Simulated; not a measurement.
# Stack of 2H-WS2 under honeycomb AlN, upper layer turned by 180° in a perpendicular field, part 2 of 2

Aim: how the stack of 2H-WS2 under honeycomb AlN, upper layer turned by 180° screens a field along its normal, and what the field does to its bands. A positive field points along +c.

Plane-wave DFT, PBE-D3(BJ), built-in PAW.

So far. Step 2 (Relaxation): The lattice constant a goes from 3.155 to 3.139 Å.

### Step 3. Single point, field 0, start network

A sawtooth potential applies the field, turning back in the middle of the vacuum. With the dipole correction the typed value is the field outside the slab. The induced dipole is small, so the SCF threshold is tight.

The cell differs from the one that the last finished run ended in (c 44.176 → 24.237 Å).

Contents of input.yaml:

```yaml
crystal:
  lattice:
    - [3.1390026105, 0.0, 0.0]
    - [-1.5695013053, 2.7184560033, 0.0]
    - [0.0, 0.0, 24.2374669849]
  atoms:
    - { symbol: S, position: [0.3333333333, 0.6666666667, 0.3713259313] }
    - { symbol: W, position: [0.0, 0.0, 0.4366760591] }
    - { symbol: S, position: [0.3333333333, 0.6666666667, 0.5019406814] }
    - { symbol: "N", position: [0.6666666667, 0.3333333333, 0.6286740687] }
    - { symbol: Al, position: [0.0, 0.0, 0.6278782971] }
kpoints:
  mp_grid: { grid: [18, 18, 1] }
  band_path:
    path: [[0, 0, 0], [0.5, 0, 0], [0.33333333, 0.33333333, 0], [0, 0, 0]]
    npoints: 16
hamiltonian:
  xc: pbe
  dispersion: d3bj
scf:
  occupations: { method: fermi_dirac, width: 0.02585 }
  convergence: { dr2_threshold: 1.0e-10 }
efield:
  axis: 3
  dipole_correction: true
  ramp_position: 0.97
  ramp_width: 0.06
  amplitude: 0
output:
  dos: { projected: true, e_range: [-6, 5] }
  write_potential: true
  write_density: true
  volumetric_format: npy
  elf: true
```

Started as:

```sh
$ dft run input.yaml --threads 2 --pin off --max-ram 3072MiB --backend cpu --events-out ev --progress --plain --runs-dir out
```

Numbers of over 12 decimals in the logs are rounded to 6 here.

What it wrote:

```text
[...]
Crystal: 5 atoms, lattice volume = 206.824 Å³
Basis set: ecut = 420 eV, 4005 PW (Γ)
Bands: 22, of which v1, the nominal top of the filled ones, is band 17 counted from 1 (16 counted from 0)
Symmetry: 6 space group operations
[...]
k-points: 37 of 324 (time reversal used)
[...]
SCF iter   1: F=—  HF=-13116.007097 eV  |F-HF|=—  |Δ(HF+E_count)|=         —  Δρ=3.38e-3  dr2=4.21e-2  ethr=1.77e-3  p=0.045 e·Å  D=3.92e-2 V/Å  ΔV_dip=-0.95 eV  dr2_dipole=1.03e-3  V_vac-E_F(+/−)=3.95/4.90 eV  ⟨swp⟩=10.6  Hψ=5452  notcnv=0
efield: sawtooth ramp at fractional position 0.9700 (set: `efield.ramp_position`, or a place that a band, a saddle search or an elastic batch's reference lends), width 0.0600; the density the first Hamiltonian is built on has a dipole p = 0.045 e·Å; the dipole correction subtracts the counter field D = 3.92e-2 V/Å, which shifts the + side's vacuum level by -0.95 eV against the − side's; the planar-averaged density in the ramp window peaks in size at 2.1e-5 e/Å³
[...]
SCF iter   2: F=—  HF=-13116.022585 eV  |F-HF|=—  |Δ(HF+E_count)|=   1.55e-2  Δρ=3.64e-3  dr2=1.42e-1  ethr=1.24e-4  p=0.021 e·Å  D=1.80e-2 V/Å  ΔV_dip=-0.44 eV  dr2_dipole=1.16e-2  V_vac-E_F(+/−)=4.30/4.74 eV  ⟨swp⟩=3.6  Hψ=1933  notcnv=0  defer=37
[...]
SCF iter  14: F=-13116.007069 eV  HF=-13116.007069 eV  |F-HF|=7.46e-11  |Δ(HF+E_count)|=  1.82e-12  Δρ=9.27e-8  dr2=7.40e-11  ethr=1.00e-12  p=0.007 e·Å  D=6.15e-3 V/Å  ΔV_dip=-0.15 eV  dr2_dipole=5.54e-12  V_vac-E_F(+/−)=4.45/4.60 eV  ⟨swp⟩=2.3  Hψ=1387  notcnv=0
SCF 1 converged in 14 iterations: F = -13116.007069 eV  dr2 = 7.40e-11
[...]
NSCF: frozen V_eff on 49 k-points
efield: sawtooth ramp at fractional position 0.9700 (kept from the solve that this one continues, or follows in the run), width 0.0600; the density the first Hamiltonian is built on has a dipole p = 0.007 e·Å; the dipole correction subtracts the counter field D = 6.15e-3 V/Å, which shifts the + side's vacuum level by -0.15 eV against the − side's; the planar-averaged density in the ramp window peaks in size at 1.3e-6 e/Å³
[...]
SCF converged after 14 iterations
Free energy (F): -13116.007069 eV
[...]
Internal energy: -13116.007069 eV  (E = F + TS)
E sigma→0 (E₀):  -13116.007069 eV
Fermi energy:    1.051304 eV
Dipole field:    D = 0.006157 V/Å  (p = 0.007037 e·Å, saw-weighted, corrected)
Work function:   Φ+ = 4.4537 eV   Φ− = 4.6029 eV
Levels:          The Fermi level and band energies are counted from a zero that moves with the ramp; work functions are not
[...]
--- Band table (eV; the first three rows and the last of 37) ---
  k-point 0: bands = [... 13 lower, -1.5328, -0.6731, -0.6731, -0.1088, 2.9515, 2.9515, 3.0576, 3.0576, ... 1 higher]
  k-point 1: bands = [... 13 lower, -1.3194, -0.8476, -0.6982, -0.1135, 2.8632, 2.9119, 3.0014, 3.0598, ... 1 higher]
  k-point 2: bands = [... 13 lower, -1.3669, -1.1265, -0.7697, -0.1838, 2.5532, 2.8108, 2.8787, 3.3210, ... 1 higher]
  k-point 36: bands = [... 13 lower, -3.3390, -2.4971, -0.1805, 0.1535, 1.9936, 3.2423, 4.0163, 5.2505, ... 1 higher]
```

Run time: 47 s. Hardware: 2 threads of Intel Xeon at 2.50GHz (Skylake/Cascade Lake), shared host; peak memory 0.54 GiB.

This step gave:

```yaml
gap_on_the_k_mesh: 1.824 eV
dipole_along_the_normal: 0.007037 e·Å
gap_along_the_path: 1.824 eV
smallest_direct_gap_along_the_path: 1.840 eV
step_between_the_vacuum_levels: -0.1492 eV
ionisation_energy_upper_face: 5.352 eV
electron_affinity_upper_face: 3.527 eV
ionisation_energy_lower_face: 5.501 eV
gap_the_smaller_of_path_and_mesh: 1.824 eV
```

Running mean over a fixed 2.6 Å (it still follows the layers) of the planar mean; the ramp of the sawtooth is left out. Table of electron's electrostatic potential energy less the Fermi level by z:

```
z (Å)  electron's electrostatic potential energy less the Fermi level (eV)
    4                                                                 4.60
    6                                                                 4.57
    8                                                               -0.658
   10                                                                -12.4
   12                                                                -7.82
   14                                                                -1.40
   16                                                                -2.73
   18                                                                 4.35
   20                                                                 4.45
```

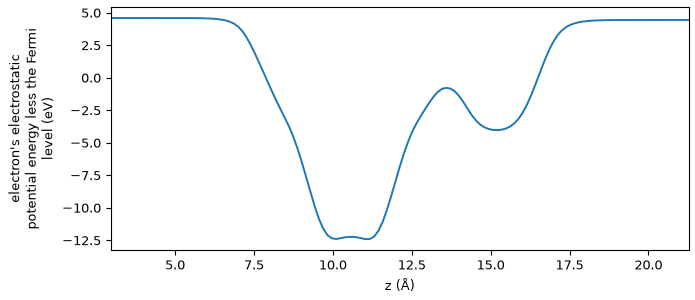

Electron's electrostatic potential energy less the Fermi level against z.

The density of states has structure finer than the step of the table below, so its rows give means over 0.25 eV, whole bins alone (the curve runs from -6 to 2.3 eV). Peaks (eV: height): -5.200: 7.80, -4.680: 8.49, -4.590: 9.09, -4.480: 7.50, -2.140: 8.35, -1.840: 8.15, 1.610: 6.84.

Table of density of states by energy, zero at the Fermi level of the run, which the smearing sets inside the gap; means over each step:

```
energy (eV)  density of states (states/eV a cell)
      -5.75                                  3.94
      -5.50                                  3.90
      -5.25                                  3.70
      -5.00                                  2.24
      -4.75                                  3.02
      -4.50                                  5.18
      -4.25                                  2.66
      -4.00                                  2.09
      -3.75                                  2.22
      -3.50                                  3.35
      -3.25                                  5.29
      -3.00                                  4.58
      -2.75                                  3.90
      -2.50                                  2.66
      -2.25                                  4.05
      -2.00                                  3.93
      -1.75                                  4.57
      -1.50                                  2.65
      -1.25                                  2.87
      -1.00                                 0.906
      -0.75                                3.8e-4
      -0.50                                     0
      -0.25                                     0
       0.00                                     0
       0.25                                     0
       0.50                                     0
       0.75                                     0
       1.00                                  1.55
       1.25                                  2.85
       1.50                                  3.21
       1.75                                  4.89
       2.00                                  2.74
```

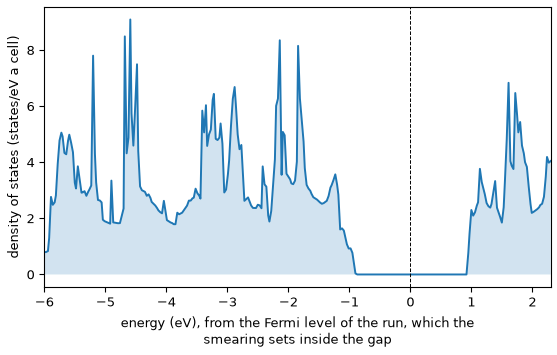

Density of states against energy.

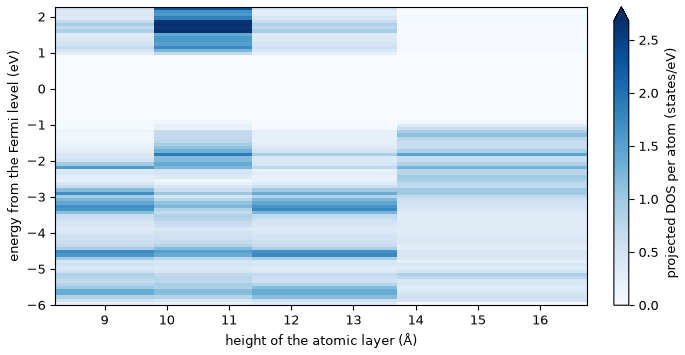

Projected DOS per atom over height of the atomic layer and energy from the Fermi level. Layers: S W S AlN from below.

The electronic bands at the labelled points (eV, zero at the Fermi level of the run, which the smearing sets inside the gap):

```
point  band 14  band 15  band 16  band 17  band 18  band 19  band 20  band 21
    Γ    -2.58    -1.72    -1.72    -1.16     1.90     1.90     2.01     2.01
    M    -2.48    -2.23    -2.10    -1.24     1.97     2.31     2.71     3.67
    K    -4.39    -3.55    -1.23    -0.90     0.94     2.19     2.96     4.20
    Γ    -2.58    -1.72    -1.72    -1.16     1.90     1.90     2.01     2.01
```

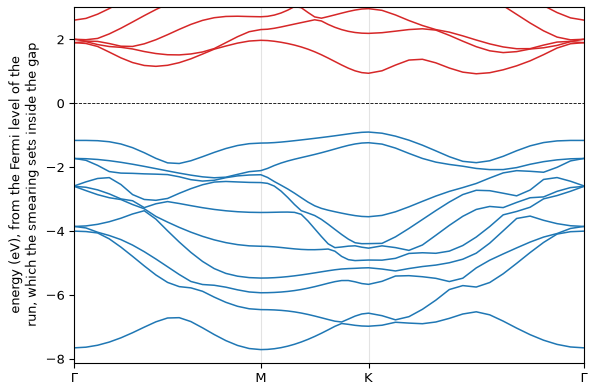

Electronic bands along the path; lines of filled and empty bands in two colours.

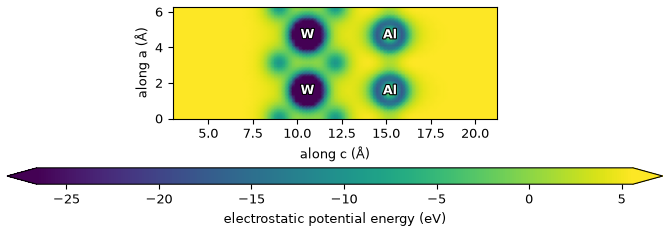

Electrostatic potential energy in the ca plane at fractional y = 0.000, with atoms of W and Al within 0.2 Å of it. With pseudopotentials it is smooth inside the atoms' cores, unlike the true potential. The map starts off the cell's origin, so that atoms lie inside it. The far vacuum is left out of the map.

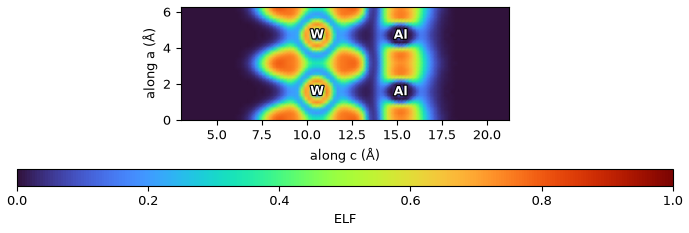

ELF in the ca plane at fractional y = 0.000, with atoms of W and Al within 0.2 Å of it. It is the smooth field of the valence electrons, not physical close to the nuclei. The map starts off the cell's origin, so that atoms lie inside it. The far vacuum is left out of the map.

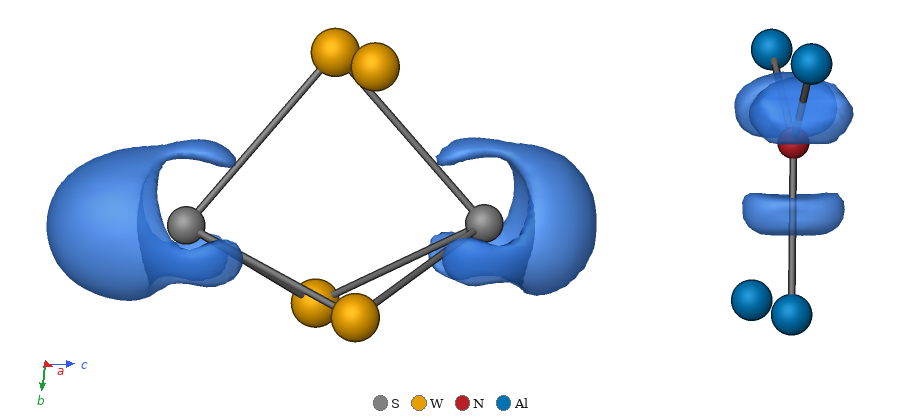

Surface of ELF = 0.85. Bonds to atoms that aren't drawn are left out.

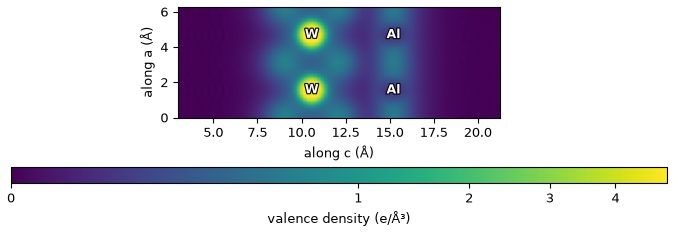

Valence density in the ca plane at fractional y = 0.000, with atoms of W and Al within 0.2 Å of it. It is the smooth field of the valence electrons, not physical close to the nuclei. The map starts off the cell's origin, so that atoms lie inside it. The colour scale is stretched toward low values. The far vacuum is left out of the map.

The gap is 1.82 eV, with the valence edge 5.35 eV and the conduction edge 3.53 eV under the upper vacuum level. Spin-orbit coupling, left out in this run, matters for the bands of elements this heavy.

### Step 4. Atoms held, field 0.1 V/Å

input.yaml: that of step 3 with these lines changed.

```diff
@@ -25,7 +25,6 @@
   dipole_correction: true
-  ramp_position: 0.97
-  ramp_width: 0.06
-  amplitude: 0
+  ramp_position: 0.9542
+  ramp_width: 0.0973
+  amplitude: 0.1
 output:
-  dos: { projected: true, e_range: [-6, 5] }
   write_potential: true
@@ -33,2 +32 @@
   volumetric_format: npy
-  elf: true
```

What it wrote:

```text
[...]
Crystal: 5 atoms, lattice volume = 206.824 Å³
Basis set: ecut = 420 eV, 4005 PW (Γ)
Bands: 22, of which v1, the nominal top of the filled ones, is band 17 counted from 1 (16 counted from 0)
Symmetry: 6 space group operations
[...]
k-points: 37 of 324 (time reversal used)
[...]
k-point 0: bands = [... 13 lower, -1.5224, -0.6281, -0.6281, -0.1222, 2.9299, 2.9299, 3.0333, 3.0333, ... 1 higher]
  k-point 1: bands = [... 13 lower, -1.3277, -0.8050, -0.6533, -0.1259, 2.8484, 2.8834, 2.9806, 3.0346, ... 1 higher]
  k-point 2: bands = [... 13 lower, -1.3321, -1.1273, -0.7247, -0.1961, 2.5331, 2.7875, 2.8560, 3.2978, ... 1 higher]
  k-point 36: bands = [... 13 lower, -3.3515, -2.5162, -0.1747, 0.1700, 1.9712, 3.2189, 3.9935, 5.2695, ... 1 higher]
[key lines of the parts left out:]
SCF converged after 20 iterations
Free energy (F): -13116.009639 eV
Fermi energy:    1.049656 eV
Dipole field:    D = 0.038809 V/Å  (p = 0.044358 e·Å, saw-weighted, corrected)
```

The job ended after 54 s (2 threads; peak memory 0.53 GiB; 97 s of CPU time).

The dipole is 0.0444 e·Å, 0.0373 e·Å from its value without field, and the gap 1.785 eV.

### Step 5. Single point, field -0.1 V/Å

input.yaml: that of step 4 with these lines changed.

```diff
@@ -27,3 +27,3 @@
   ramp_width: 0.0973
-  amplitude: 0.1
+  amplitude: -0.1
 output:
```

What it wrote:

```text
[...]
Crystal: 5 atoms, lattice volume = 206.824 Å³
Basis set: ecut = 420 eV, 4005 PW (Γ)
Bands: 22, of which v1, the nominal top of the filled ones, is band 17 counted from 1 (16 counted from 0)
Symmetry: 6 space group operations
[...]
k-points: 37 of 324 (time reversal used)
[...]
k-point 0: bands = [... 13 lower, -1.5228, -0.7187, -0.7187, -0.0944, 2.9732, 2.9732, 3.0828, 3.0828, ... 1 higher]
  k-point 1: bands = [... 13 lower, -1.3099, -0.8905, -0.7438, -0.0999, 2.8773, 2.9406, 3.0220, 3.0860, ... 1 higher]
  k-point 2: bands = [... 13 lower, -1.4049, -1.1219, -0.8153, -0.1703, 2.5724, 2.8349, 2.9018, 3.3447, ... 1 higher]
  k-point 36: bands = [... 13 lower, -3.3239, -2.4767, -0.1932, 0.1437, 2.0163, 3.2660, 4.0393, 5.2300, ... 1 higher]
[key lines of the parts left out:]
SCF converged after 18 iterations
Free energy (F): -13116.008231 eV
Fermi energy:    1.056571 eV
Dipole field:    D = -0.026479 V/Å  (p = -0.030265 e·Å, saw-weighted, corrected)
```

The job ended after 53 s (2 threads; peak memory 0.54 GiB; 95 s of CPU time).

The dipole is -0.0303 e·Å, -0.0373 e·Å from its value without field, and the gap 1.857 eV.

### Step 6. Response, atoms held

This step: plane-wave DFT, PBE-D3(BJ), built-in PAW; response to a field along the normal, atoms held.

The dipoles give the slope, and the difference of two potentials shows where the field is screened.

This step gave:

```yaml
equivalent_conductor_thickness_p_eps_0ae: 7.912 Å
distance_between_the_outer_atoms: 6.237 Å
```

Table of dipole of the cell by applied field:

```
applied field (V/Å)  dipole of the cell (e·Å)
            -0.1000                   -0.0303
             0.0000                   0.00704
             0.1000                    0.0444
```

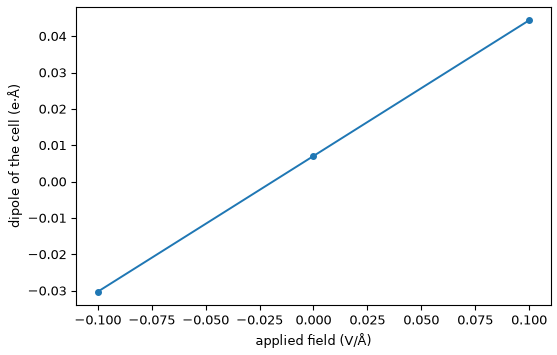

Dipole of the cell against applied field.

Local field over the applied field, running mean. From the potentials at -0.1 and 0.1 V/Å; running mean over 2.8 Å. Local field over applied field against z:

```
z (Å)  local field over applied field
    6                           0.965
    8                           0.493
   10                          0.0573
   12                           0.114
   14                           0.207
   16                           0.319
   18                           0.907
   20                           0.998
```

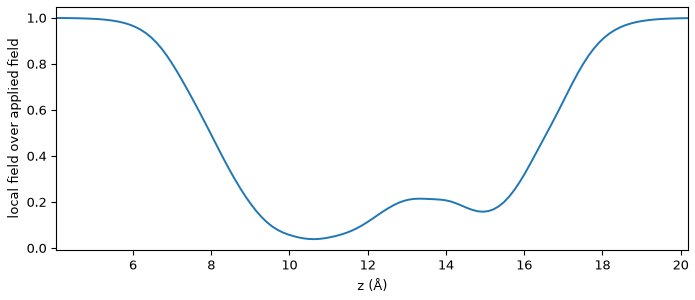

Local field over applied field, plotted against z.

The induced electron density oscillates, so the rows of the table below give means over windows of 1 Å about each position, cut where the curve ends. Its maxima inside the range that stand out by 2 % of the span (Å: e/Å³ per V/Å): 8.1: 0.00365, 9.2: 0.00108, 10.8: 3.2e-4, 14.3: 0.00240, 15.4: 9.1e-4. Its minima: 8.9: 8.8e-4, 10.0: -5.7e-4, 12.9: -0.00195, 15.1: -8.1e-4, 16.3: -0.00396.

Electrons, planar mean, per unit field. Table of induced electron density by z; means over each step:

```
z (Å)  induced electron density (e/Å³ per V/Å)
    5                                   1.7e-5
    6                                   1.6e-4
    7                                  0.00112
    8                                  0.00309
    9                                  0.00103
   10                                  -2.6e-4
   11                                   2.6e-4
   12                                  -5.8e-4
   13                                 -0.00141
   14                                  0.00155
   15                                   3.0e-4
   16                                 -0.00246
   17                                 -0.00229
   18                                  -4.6e-4
   19                                  -6.3e-5
   20                                  -8.6e-6
```

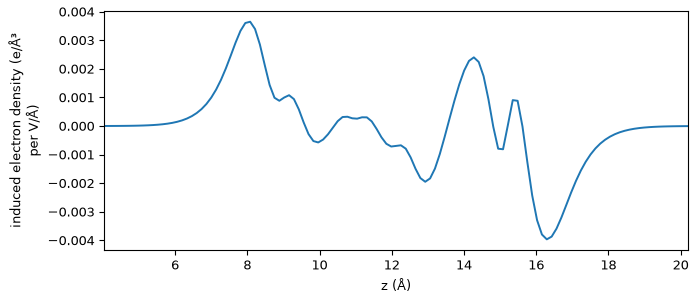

Induced electron density against z.

The smaller of the gaps on the path and on the k-mesh, counted as 0 under 0.03 eV. Table of gap by applied field:

```
applied field (V/Å)  gap (eV)
            -0.1000      1.86
             0.0000      1.82
             0.1000      1.78
```

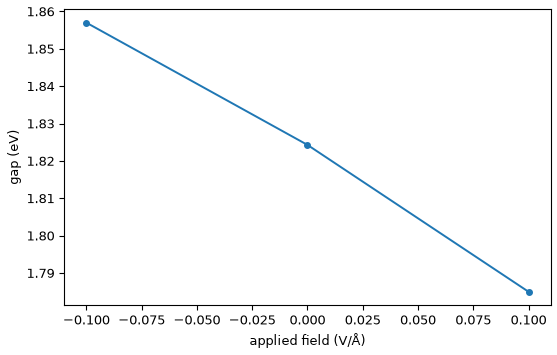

Gap against applied field.

By hand: between -0.1 and 0.1 V/Å the dipole changes by 0.07462 e·Å, a slope of 0.3731 e·Å²/V. A perfect conductor of thickness t has p = ε₀AEt, so t = 180.95 × 0.3731 / 8.533 = 7.91 Å (e/ε₀ = 180.95 V·Å, A in Å²).

The induced dipole is that of a conductor 7.91 Å thick.

### Step 7. Summary of results

| Item | Value |
| --- | --- |
| gap without field | 1.82 eV |
| ionisation energy, upper face | 5.35 eV |
| electron affinity, upper face | 3.53 eV |
| step between the vacuum levels | -0.149 eV |
| equivalent conductor thickness, atoms held | 7.91 Å |

In words: The induced dipole equals that of a perfect conductor 7.91 Å thick, while the outer atoms lie 6.24 Å apart; an out-of-plane ε follows only once a thickness t is chosen, by 1 − 1/ε = 7.91 Å / t. The two faces differ: the vacuum level above lies 0.15 eV lower than the one below. The gap goes from 1.82 eV to 1.86 eV at -0.1 V/Å. Semilocal functionals give gaps that are too small, and excitons are not included. Spin-orbit coupling is left out, which matters for the bands of elements this heavy.

[Logs are printed without paths, hosts, clocks, repeated set-up lines and the standing remarks that a program may print on its own settings, such as how far it seeks lower states.]

[Hosts, paths, dates, database ids (printed as entryN), source tags and the programs' standing remarks are cut or masked in the printed files.]

[Maps of the electrostatic potential energy from the program leave out the sawtooth potential of an applied field or a dipole correction, so their vacuum need not be flat; planar profiles and work functions include it.]
